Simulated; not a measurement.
System: Pu⁷⁸⁺ (Z = 94, 16 electrons), configuration [Ne] 3s2 3p4 (high spin). Computed with the in-house radial solver: scalar-relativistic Kohn-Sham, LB94 model potential, spin-polarised, spherical densities, finite nucleus.

```
Z 94
configuration [Ne] 3s2 3p4 4s0 3d0
relativity scalar-relativistic
functional lda,pw
spin polarised
nucleus finite rms 5.8948 fm
c 137.035999084
```

Wanted: the number of electrons inside radius r (solid) and the radial density 4πr²ρ (dashed).

The count levels off at 16 electrons. Half of them lie within 0.0600 bohr, 90 % within 0.165 bohr and 99 % within 0.242 bohr. The radial density has minima at 0.0175 and 0.0945 bohr, where the count stands at 1.9 and 10.5; these part the shells that the density resolves.

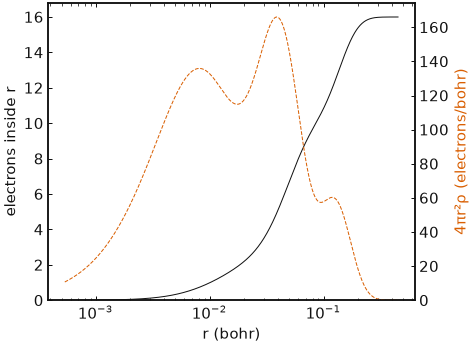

Time and hardware: the run behind this took 0.26 s on one thread (processor not recorded).
